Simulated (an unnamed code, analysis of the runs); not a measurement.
# Scatterers in a linear Na chain, part 5 of 6

Wanted: T(E), conductance and thermopower of the chain with each of a few defects.

unnamed code; DFT PBE, plane waves, PAW; relaxation of a chain's period (the session's first sound run).

So far, transmission at the energy nearest the Fermi level, one spin: step 5 (the open system, 13 atoms, defect C set into the chain) 0.387; step 8 (the open system, 14 atoms, defect HH set into the chain) 0.174.

## (9) Conductance and thermopower from T(E), 14 atoms

This step: Landauer integrals over the computed T(E), interpolated linearly between its energies (analysis of the runs above).

This step gave:

* conductance at 300 K, interpolated from T(E): 0.1716 G₀
* thermopower at 300 K: 0.4091 μV/K
* Lorenz number over L0: 0.9678

T(E) held rigid; rough near sharp steps of T(E). The conductance at 300 K by shift of the leads' level:

| shift of the leads' level (eV) | conductance at 300 K (G₀) |
| --- | --- |
| -0.8 | 0.0565 |
| -0.6 | 0.0947 |
| -0.4 | 0.118 |
| -0.2 | 0.143 |
| 0.0 | 0.172 |
| 0.2 | 0.151 |
| 0.4 | 0.147 |
| 0.6 | 0.173 |
| 0.8 | 0.200 |
| 1.0 | 0.214 |
| 1.2 | 0.232 |
| 1.4 | 0.263 |
| 1.6 | 0.289 |

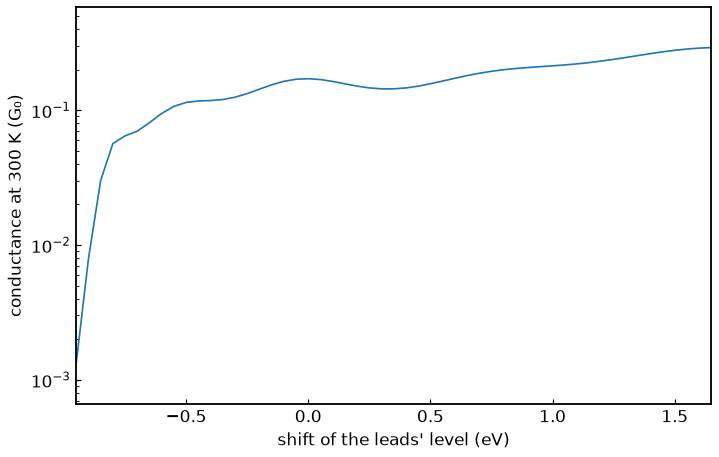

Conductance at 300 K, plotted against shift of the leads' level.

T(E) held rigid; rough near sharp steps of T(E). The thermopower at 300 K by shift of the leads' level:

| shift of the leads' level (eV) | thermopower at 300 K (μV/K) |
| --- | --- |
| -0.95 | -407 |
| -0.80 | -43.6 |
| -0.65 | -22.6 |
| -0.50 | -6.52 |
| -0.35 | -4.20 |
| -0.20 | -10.9 |
| -0.05 | -3.29 |
| 0.10 | 5.31 |
| 0.25 | 3.46 |
| 0.45 | -5.20 |
| 0.60 | -6.83 |
| 0.75 | -4.43 |
| 0.90 | -2.27 |
| 1.05 | -2.47 |
| 1.20 | -4.04 |
| 1.35 | -4.82 |
| 1.50 | -3.51 |
| 1.65 | -0.985 |

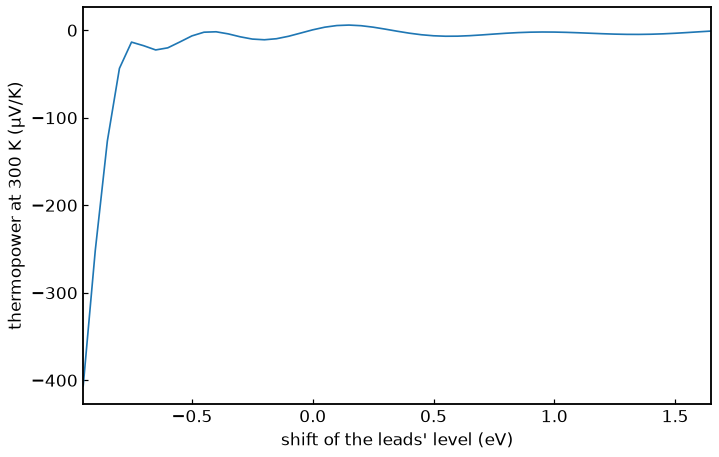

Thermopower at 300 K, plotted against shift of the leads' level.

The two levels move by half the bias each and T(E) is held rigid. The current from the zero-bias T(E) by bias:

| bias (V) | current from the zero-bias T(E) (μA) |
| --- | --- |
| 0.000 | 0 |
| 0.100 | 1.32 |
| 0.200 | 2.62 |
| 0.300 | 3.86 |
| 0.400 | 5.03 |
| 0.500 | 6.14 |
| 0.600 | 7.20 |
| 0.700 | 8.23 |
| 0.800 | 9.26 |
| 0.900 | 10.3 |
| 1.000 | 11.3 |
| 1.100 | 12.4 |
| 1.200 | 13.4 |
| 1.300 | 14.5 |
| 1.400 | 15.5 |
| 1.500 | 16.5 |
| 1.600 | 17.5 |
| 1.700 | 18.4 |
| 1.800 | 19.3 |
| 1.900 | 20.1 |
| 2.000 | 20.9 |

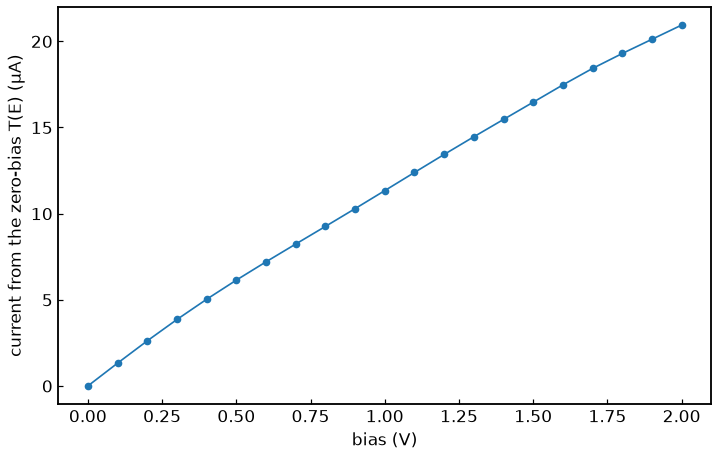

Current from the zero-bias T(E) against bias.

The thermopower is 0.409 μV/K. The Lorenz ratio is 0.97, where the Wiedemann-Franz law gives 1. Moving the level by up to 0.1 eV either way gives -7.0 to 5.3 μV/K.

## (10) The open system, 12 atoms, defect one atom moved sideways, not relaxed

This step: DFT PBE, plane waves, PAW; transmission of a junction in a chain (unnamed code).

System of this step: linear Na chain, one atom moved sideways, not relaxed. The cell holds 12 atoms: 12 Na. Cell: a = 7.500 Å, b = 7.500 Å, c = 40.435 Å, α = 90.0°, β = 90.0°, γ = 90.0°. Regions: held atoms, 8 atoms (8 Na); free atoms, 4 atoms (4 Na). Vacuum lies along a and b. The structure's axis is c.

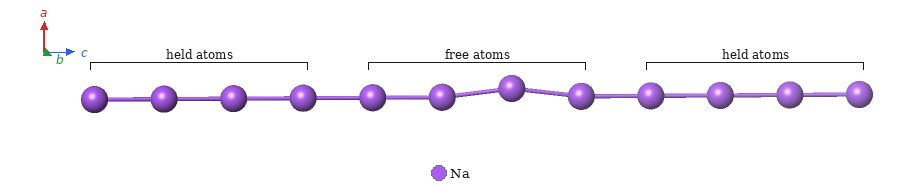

The cell of this step (sodium purple).

The transmission is computed for this geometry in the same way.

Contents of input.yaml:

```yaml
crystal:
  lattice:
    - [7.5, 0.0, 0.0]
    - [0.0, 7.5, 0.0]
    - [0.0, 0.0, 40.4353583167]
  atoms:
    - { symbol: Na, position: [0.5, 0.5, 0.0] }
    - { symbol: Na, position: [0.5, 0.5, 0.083333333] }
    - { symbol: Na, position: [0.5, 0.5, 0.166666667] }
    - { symbol: Na, position: [0.5, 0.5, 0.25] }
    - { symbol: Na, position: [0.5, 0.5, 0.333333333] }
    - { symbol: Na, position: [0.5, 0.5, 0.416666667] }
    - { symbol: Na, position: [0.553333333, 0.5, 0.5] }
    - { symbol: Na, position: [0.5, 0.5, 0.583333333] }
    - { symbol: Na, position: [0.5, 0.5, 0.666666667] }
    - { symbol: Na, position: [0.5, 0.5, 0.75] }
    - { symbol: Na, position: [0.5, 0.5, 0.833333333] }
    - { symbol: Na, position: [0.5, 0.5, 0.916666667] }
kpoints:
  mp_grid: { grid: [1, 1, 3] }
scf:
  occupations: { method: fermi_dirac, width: 0.05 }
hamiltonian:
  xc: pbe
output:
  transmission:
    e_range: [-2, 2]
    de: 0.035
    kmesh: [1, 1]
    reduced_basis: true
    leads: [[11, 0]]
  dos: { projected: true, e_range: [-4, 3] }
  write_potential: true
  write_density: true
  volumetric_format: npy
```

Launch:

```
dft run input.yaml --threads 4 --pin off --max-ram 8192MiB --backend cpu --events-out ev --progress --plain --runs-dir out
```

Numbers of over 12 decimals in the logs are rounded to 6 here.

What it wrote:

```text
[...]
Crystal: 12 atoms, lattice volume = 2274.489 Å³
Basis set: ecut = 420 eV, 44495 PW (Γ)
Bands: 66, of which v1, the nominal top of the filled ones, is band 54 counted from 1 (53 counted from 0)
Symmetry: 4 space group operations
[...]
k-points: 2 of 3
[...]
SCF iter   1: F=—  HF=-17831.355818 eV  |F-HF|=—  |Δ(HF+E_count)|=         —  Δρ=9.37e-4  dr2=1.69e-1  ethr=1.77e-3  ⟨swp⟩=8.5  Hψ=549  notcnv=0  defer=1
[...]
SCF iter   7: F=-17831.366912 eV  HF=-17831.366912 eV  |F-HF|=5.52e-9  |Δ(HF+E_count)|=   3.95e-7  Δρ=2.87e-7  dr2=2.77e-9  ethr=9.26e-11  ⟨swp⟩=53.0  Hψ=693  notcnv=0
SCF 1 converged in 7 iterations: F = -17831.366912 eV  dr2 = 2.77e-9
[...]
transmission: 51 of 306 steps passed
transmission: 102 of 306 steps passed
[...]
transmission: 306 of 306 steps passed
[...]
SCF converged after 7 iterations
Free energy (F): -17831.366912 eV
[...]
Internal energy: -17831.304457 eV  (E = F + TS)
E sigma→0 (E₀):  -17831.335684 eV
Entropy (-TS):   -0.062455 eV (-5.205 meV/atom)
Fermi energy:    -2.216315 eV
[...]
--- Band table (eV) ---
  k-point 0: bands = [... 50 lower, -2.9637, -2.6830, -2.6825, -2.2183, -2.2179, -1.5789, -1.5766, -0.7843, ... 8 higher]
  k-point 1: bands = [... 50 lower, -2.8910, -2.7971, -2.5479, -2.3930, -2.0236, -1.8099, -1.3278, -1.0618, ... 8 higher]
--- Transmission ---
  basis      : 497 plane waves across, 51 finite elements along
  points     : 1, standing for a mesh of 1 x 1
[...]
filled         : 1.1 meV over the level at which it is neutral
    channels       : 1.000000e0 a spin
[...]
junction   : crystal 0 to crystal 0, 1.68 to 38.75 Å
    transmission   : 9.999952e-1 a spin
[...]
conductance    : 1.3775e14 S/m² at 300 K (1.3775e14 on every other energy)
[...]
resistance     : 4.0370e-8 Ω µm² beyond half of each lead's own
```

Wall time 25 s (4 threads of AMD EPYC 7R13 (Zen 3), shared host); peak memory 1.8 GiB.

Numbers from this step:

```
energy at zero smearing                                      : -17831.3357 eV
transmission at the energy nearest the Fermi level, one spin : 1.0000
step of the lead's Hamiltonian                               : 0.3 meV
conductance of the junction                                  : 1.000 G₀
```

Transmission, one spin against energy, zero at the Fermi level:

| energy (eV) | transmission, one spin |
| --- | --- |
| -2.000 | 0 |
| -1.790 | 0 |
| -1.615 | 0 |
| -1.405 | 0 |
| -1.195 | 0 |
| -0.985 | 0 |
| -0.810 | 1.000 |
| -0.600 | 1.000 |
| -0.390 | 1.000 |
| -0.215 | 1 |
| -0.005 | 1.000 |
| 0.205 | 1.000 |
| 0.415 | 1.000 |
| 0.590 | 1.000 |
| 0.800 | 1.000 |
| 1.010 | 1.000 |
| 1.185 | 1.000 |
| 1.395 | 1.000 |
| 1.605 | 1.000 |
| 1.815 | 1.000 |

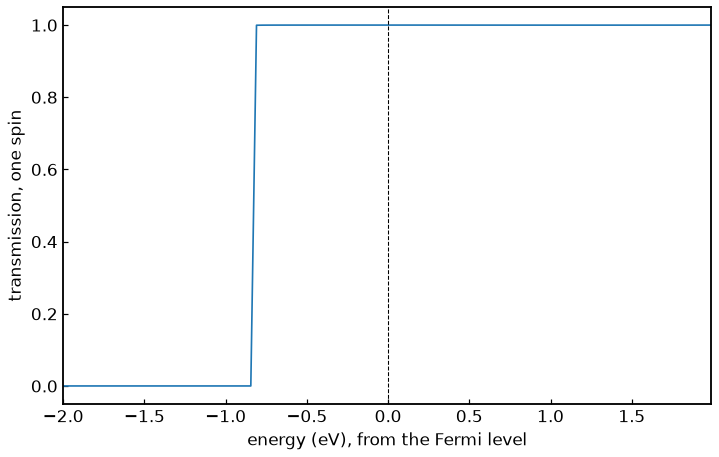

Transmission, one spin against energy.

Table of open channels of the lead, one spin by energy, zero at the Fermi level:

| energy (eV) | open channels of the lead, one spin |
| --- | --- |
| -0.985 | 0 |
| -0.810 | 1 |
| -0.600 | 1 |
| -0.390 | 1 |
| -0.215 | 1 |
| -0.005 | 1 |
| 0.205 | 1 |
| 0.415 | 1 |
| 0.590 | 1 |
| 0.800 | 1 |
| 1.010 | 1 |
| 1.185 | 1 |
| 1.395 | 1 |
| 1.605 | 1 |
| 1.815 | 1 |

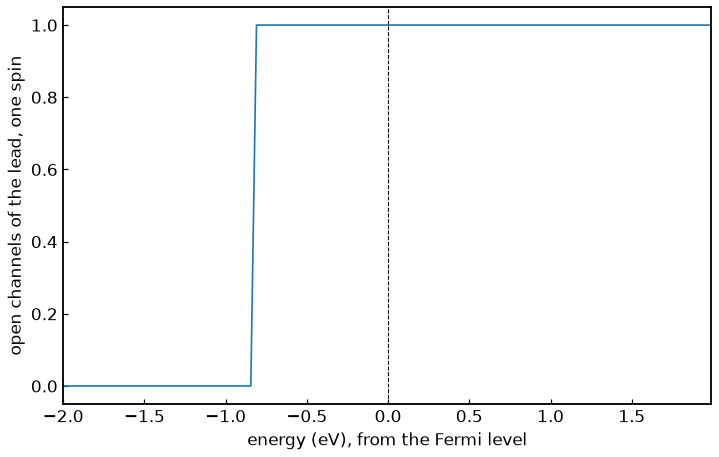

Open channels of the lead, one spin against energy.

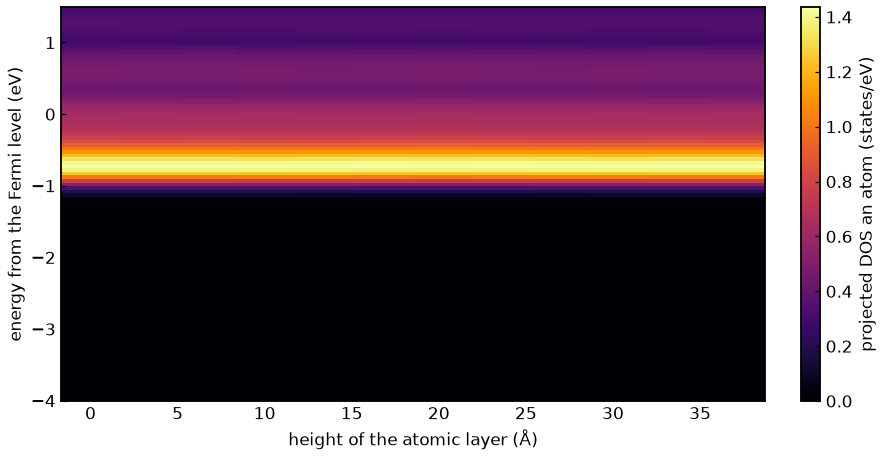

Projected DOS an atom over height of the atomic layer and energy from the Fermi level. Layers: Na Na Na Na Na Na Na Na Na Na Na Na (hydrogen named only where alone); broadened by a Gaussian of 0.15 eV, since few k-points sample the long cell.

The conductance is 1.00 G₀, with 1 channel a spin open in the lead. The lead's Hamiltonian steps by 0.3 meV, which the program lets pass, though it counts in the error estimate.

## (11) Landauer integrals, 12 atoms

This step: Landauer integrals over the computed T(E), interpolated linearly between its energies (analysis of the runs above).

Numbers from this step:

* conductance at 300 K, interpolated from T(E): 1.0000 G₀
* thermopower at 300 K: 4.40e-4 μV/K
* Lorenz number over L0: 0.9994

T(E) held rigid; rough near sharp steps of T(E). Table of conductance at 300 K by shift of the leads' level:

| shift of the leads' level (eV) | conductance at 300 K (G₀) |
| --- | --- |
| -0.95 | 0.00932 |
| -0.80 | 0.736 |
| -0.65 | 0.999 |
| -0.50 | 1.000 |
| -0.35 | 1.000 |
| -0.20 | 1.000 |
| -0.05 | 1.000 |
| 0.10 | 1.000 |
| 0.25 | 1.000 |
| 0.45 | 1.000 |
| 0.60 | 1.000 |
| 0.75 | 1.000 |
| 0.90 | 1.000 |
| 1.05 | 1.000 |
| 1.20 | 1.000 |
| 1.35 | 1.000 |
| 1.50 | 1.000 |
| 1.65 | 1.000 |

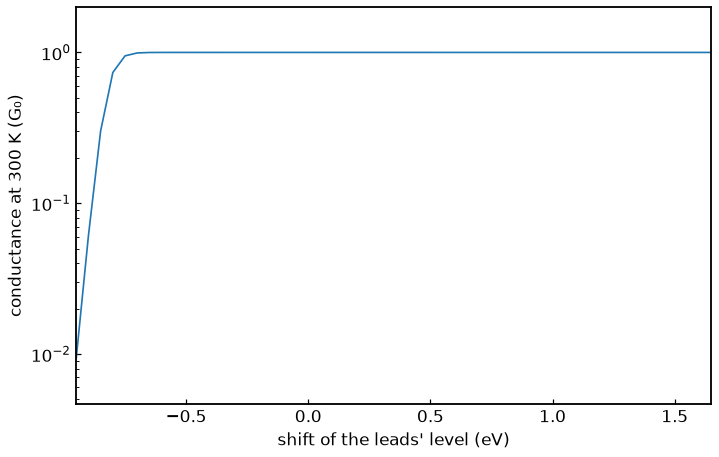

Conductance at 300 K, plotted against shift of the leads' level.

T(E) held rigid; rough near sharp steps of T(E). The thermopower at 300 K by shift of the leads' level:

| shift of the leads' level (eV) | thermopower at 300 K (μV/K) |
| --- | --- |
| -0.75 | -17.9 |
| -0.50 | -0.00156 |

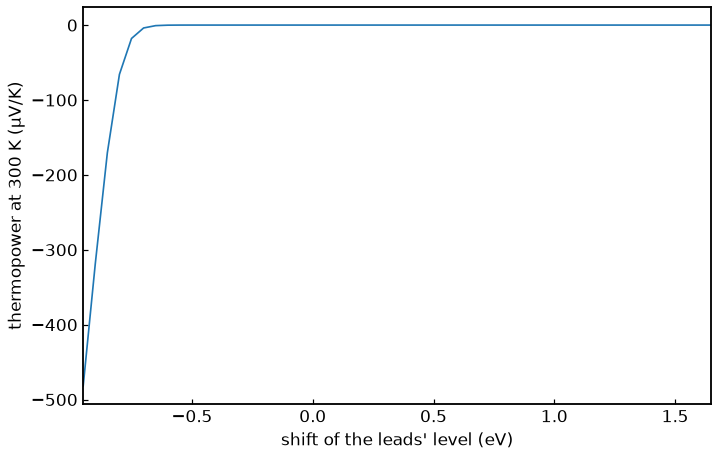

Thermopower at 300 K, plotted against shift of the leads' level.

The two levels move by half the bias each and T(E) is held rigid. Current from the zero-bias T(E) against bias:

| bias (V) | current from the zero-bias T(E) (μA) |
| --- | --- |
| 0.000 | 0 |
| 0.100 | 7.75 |
| 0.200 | 15.5 |
| 0.300 | 23.2 |
| 0.400 | 31.0 |
| 0.500 | 38.7 |
| 0.600 | 46.5 |
| 0.700 | 54.2 |
| 0.800 | 62.0 |
| 0.900 | 69.7 |
| 1.000 | 77.5 |
| 1.100 | 85.2 |
| 1.200 | 93.0 |
| 1.300 | 101 |
| 1.400 | 108 |
| 1.500 | 116 |
| 1.600 | 123 |
| 1.700 | 129 |
| 1.800 | 134 |
| 1.900 | 138 |
| 2.000 | 142 |

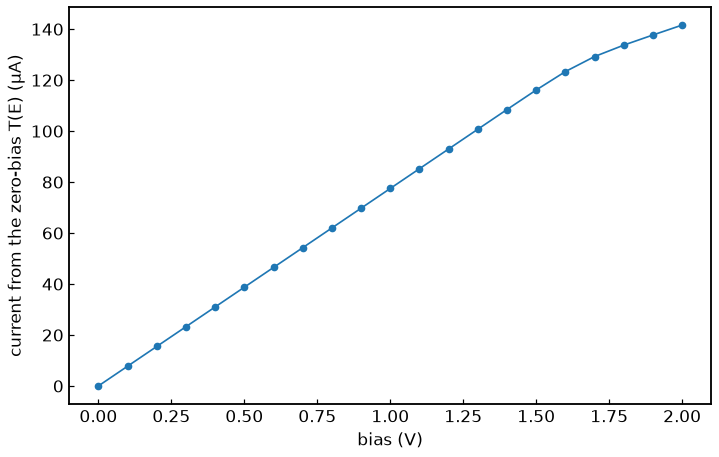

Current from the zero-bias T(E), plotted against bias.

The thermopower is 4.4e-4 μV/K. The Lorenz ratio is 1.00, where the Wiedemann-Franz law gives 1. Moving the level by up to 0.1 eV either way gives 2.0e-4 to 7.7e-4 μV/K.

(Continued in part 6 of 6.)

[Logs are printed without paths, hosts, clocks, repeated set-up lines and the standing remarks that a program may print on its own settings, such as how far it seeks lower states.]

[Hosts, paths, dates, database ids (printed as entryN), source tags and the programs' standing remarks are cut or masked in the printed files.]
